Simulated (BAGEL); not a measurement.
**HF/STO-3G (density fitting with qzvpp-jkfit) run of C3H5F (SMILES FC1CC1)**

Aim: the vertical ionisation energy of C3H5F at HF/STO-3G (density fitting with qzvpp-jkfit), from 2 runs. 

The results are computed with BAGEL 1.2.2.

2 further runs of the same task are left out: 2 set aside as unsound or not needed.

## 1. Starting point

The species is C3H5F (9 atoms), meant as a singlet with charge 0. As SMILES, `FC1CC1`. The shape is that of a PBE0-D4/def2-TZVP optimisation.

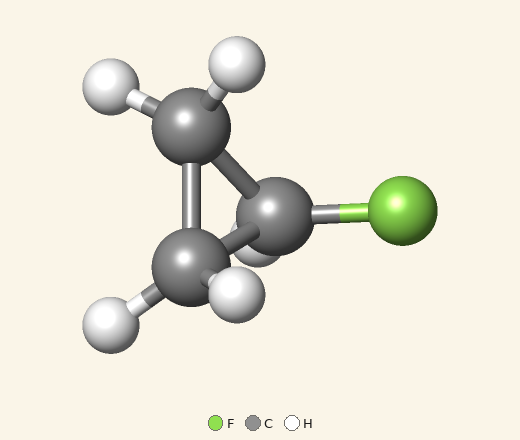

The structure, seen from a chosen angle (fluorine green, carbon grey, hydrogen white).

## 2. The energy at HF/STO-3G (density fitting with qzvpp-jkfit)

hf.json reads:

```json
{ "bagel" : [

{
  "title" : "molecule",
  "basis" : "sto-3g",
  "df_basis" : "qzvpp-jkfit",
  "angstrom" : true,
  "geometry" : [
    { "atom" : "F", "xyz" : [   -0.555700,   -0.460700,   -1.772400 ] },
    { "atom" : "C", "xyz" : [   -0.369400,    0.309400,   -0.660400 ] },
    { "atom" : "C", "xyz" : [    0.877200,    0.104900,    0.114500 ] },
    { "atom" : "C", "xyz" : [   -0.453900,   -0.359800,    0.659300 ] },
    { "atom" : "H", "xyz" : [   -0.773500,    1.305700,   -0.797600 ] },
    { "atom" : "H", "xyz" : [    1.548700,   -0.662700,   -0.248500 ] },
    { "atom" : "H", "xyz" : [    1.359700,    0.967300,    0.557000 ] },
    { "atom" : "H", "xyz" : [   -0.638700,   -1.426500,    0.646700 ] },
    { "atom" : "H", "xyz" : [   -0.905900,    0.176300,    1.484200 ] }
  ]
},
{ "title" : "hf" },
{ "title" : "print", "file" : "orbitals.molden", "orbitals" : true }

]}
```

Command:

```sh
$ BAGEL_NUM_THREADS=1 BAGEL hf.json > hf.out
```

What it wrote:

```text
* using 1 threads per process

  ===============================================================
  ===============================================================

  *** Geometry ***

  { "atom" : "F", "xyz" : [     -1.050121,     -0.870597,     -3.349351 ] },
  { "atom" : "C", "xyz" : [     -0.698065,      0.584681,     -1.247975 ] },
  { "atom" : "C", "xyz" : [      1.657668,      0.198232,      0.216374 ] },
  { "atom" : "C", "xyz" : [     -0.857747,     -0.679923,      1.245896 ] },
  { "atom" : "H", "xyz" : [     -1.461703,      2.467415,     -1.507246 ] },
  { "atom" : "H", "xyz" : [      2.926619,     -1.252322,     -0.469597 ] },
  { "atom" : "H", "xyz" : [      2.569461,      1.827932,      1.052577 ] },
  { "atom" : "H", "xyz" : [     -1.206968,     -2.695694,      1.222086 ] },
  { "atom" : "H", "xyz" : [     -1.711903,      0.333159,      2.804732 ] },

  Number of auxiliary basis functions:      392

  Since a DF basis is specified, we compute 2- and 3-index integrals:
    o Being stored without compression. Storage requirement is 0.002 GB

  Number of basis functions:       25
  Number of electrons      :       32

    * METHOD: MOLECULE                             0.11

  *** RHF ***

  === Nuclear Repulsion ===
   122.6050423420

      * DIIS with orbital gradients will be used.

  === RHF iteration (sto-3g) ===
      0       -213.04958461          0.01700065           0.01
      1       -213.11187694          0.00412500           0.01
      2       -213.11571572          0.00111173           0.01
      3       -213.11613064          0.00015676           0.01
      4       -213.11613866          0.00003946           0.01
      5       -213.11613920          0.00000451           0.01
      6       -213.11613920          0.00000067           0.01
      7       -213.11613920          0.00000022           0.01
      8       -213.11613920          0.00000007           0.01
      9       -213.11613920          0.00000002           0.01
     10       -213.11613920          0.00000000           0.01
    * SCF iteration converged.

    * Permanent dipole moment:
           (   -0.071269,    -0.226338,    -0.367075) a.u.

    * METHOD: HF                                   0.13

    * METHOD: PRINT                                0.00

  ===============================================================
```

Wall time 0.36 s (1 thread of Arm Neoverse V1, shared host).

## 3. The doublet cation, same level

job.json reads:

```json
{ "bagel" : [

{
  "title" : "molecule",
  "basis" : "sto-3g",
  "df_basis" : "qzvpp-jkfit",
  "angstrom" : true,
  "geometry" : [
    { "atom" : "F", "xyz" : [      -0.555700,      -0.460700,      -1.772400 ] },
    { "atom" : "C", "xyz" : [      -0.369400,       0.309400,      -0.660400 ] },
    { "atom" : "C", "xyz" : [       0.877200,       0.104900,       0.114500 ] },
    { "atom" : "C", "xyz" : [      -0.453900,      -0.359800,       0.659300 ] },
    { "atom" : "H", "xyz" : [      -0.773500,       1.305700,      -0.797600 ] },
    { "atom" : "H", "xyz" : [       1.548700,      -0.662700,      -0.248500 ] },
    { "atom" : "H", "xyz" : [       1.359700,       0.967300,       0.557000 ] },
    { "atom" : "H", "xyz" : [      -0.638700,      -1.426500,       0.646700 ] },
    { "atom" : "H", "xyz" : [      -0.905900,       0.176300,       1.484200 ] }
  ]
},

{
  "title" : "uhf",
  "charge" : 1,
  "nopen" : 1
},

{
  "title" : "print",
  "file" : "orbitals.molden",
  "orbitals" : true
}

]}
```

Command:

```sh
$ BAGEL_NUM_THREADS=1 BAGEL job.json > job.out
```

What it wrote:

```text
* using 1 threads per process

  ===============================================================
  ===============================================================

  *** Geometry ***

  { "atom" : "F", "xyz" : [     -1.050121,     -0.870597,     -3.349351 ] },
  { "atom" : "C", "xyz" : [     -0.698065,      0.584681,     -1.247975 ] },
  { "atom" : "C", "xyz" : [      1.657668,      0.198232,      0.216374 ] },
  { "atom" : "C", "xyz" : [     -0.857747,     -0.679923,      1.245896 ] },
  { "atom" : "H", "xyz" : [     -1.461703,      2.467415,     -1.507246 ] },
  { "atom" : "H", "xyz" : [      2.926619,     -1.252322,     -0.469597 ] },
  { "atom" : "H", "xyz" : [      2.569461,      1.827932,      1.052577 ] },
  { "atom" : "H", "xyz" : [     -1.206968,     -2.695694,      1.222086 ] },
  { "atom" : "H", "xyz" : [     -1.711903,      0.333159,      2.804732 ] },

  Number of auxiliary basis functions:      392

  Since a DF basis is specified, we compute 2- and 3-index integrals:
    o Being stored without compression. Storage requirement is 0.002 GB

  Number of basis functions:       25
  Number of electrons      :       32

    * METHOD: MOLECULE                             0.11

  *** Open-shell HF ***

  === Nuclear Repulsion ===
   122.6050423420

      * DIIS with orbital gradients will be used.

  === UHF iteration (sto-3g) ===
      0       -212.64810498          0.05175231           0.01
      1       -212.76788946          0.02495928           0.01
      2       -212.78899077          0.00950726           0.01
      3       -212.79393262          0.00245810           0.01
      4       -212.79522526          0.00236889           0.01
      5       -212.79674060          0.00232124           0.01
      6       -212.80437245          0.00173047           0.01
      7       -212.80656754          0.00088123           0.01
      8       -212.80317681          0.00561784           0.01
      9       -212.80674325          0.00024728           0.01
     10       -212.80675005          0.00012223           0.01
     11       -212.80675295          0.00001591           0.01
     12       -212.80675353          0.00000682           0.01
     13       -212.80675360          0.00000234           0.01
     14       -212.80675361          0.00000099           0.01
     15       -212.80675361          0.00000083           0.01
     16       -212.80675361          0.00000070           0.01
     17       -212.80675361          0.00000054           0.01
     18       -212.80675361          0.00000047           0.01
     19       -212.80675361          0.00000043           0.01
     20       -212.80675361          0.00000027           0.01
     21       -212.80675361          0.00000018           0.01
     22       -212.80675361          0.00000014           0.01
     23       -212.80675361          0.00000007           0.01
     24       -212.80675361          0.00000005           0.01
     25       -212.80675361          0.00000003           0.01
     26       -212.80675361          0.00000001           0.01
     27       -212.80675361          0.00000001           0.01
     28       -212.80675361          0.00000001           0.01
    * SCF iteration converged.

    * S^2 (UHF) is 0.7574

    * Permanent dipole moment:
           (    0.161795,    -0.120103,     0.292618) a.u.

    * METHOD: UHF                                  0.45

    * METHOD: PRINT                                0.00

  ===============================================================
```

Run time: 0.68 s. Hardware: 1 thread of Arm Neoverse V1, shared host.

## 4. What came out

At HF/STO-3G (density fitting with qzvpp-jkfit):

| quantity | value |
| --- | --- |
| singlet C3H5F: total energy | -213.11614 Eh |
| singlet C3H5F: dipole moment | 1.11 D |
| singlet C3H5F: HOMO energy | -9.66 eV |
| singlet C3H5F: LUMO energy | 13.35 eV |
| singlet C3H5F: HOMO–LUMO gap | 23.00 eV |
| doublet cation: total energy | -212.80675 Eh |
| doublet cation: ⟨S²⟩ | 0.757 |
| vertical ionisation energy (to the doublet cation) | 8.419 eV |

Removing an electron at fixed nuclei costs 8.42 eV (812 kJ/mol). −ε(HOMO) before ionisation, 9.66 eV, is 1.24 eV above this ionisation energy. In a minimal basis such a difference can be off by several eV, whatever the method.
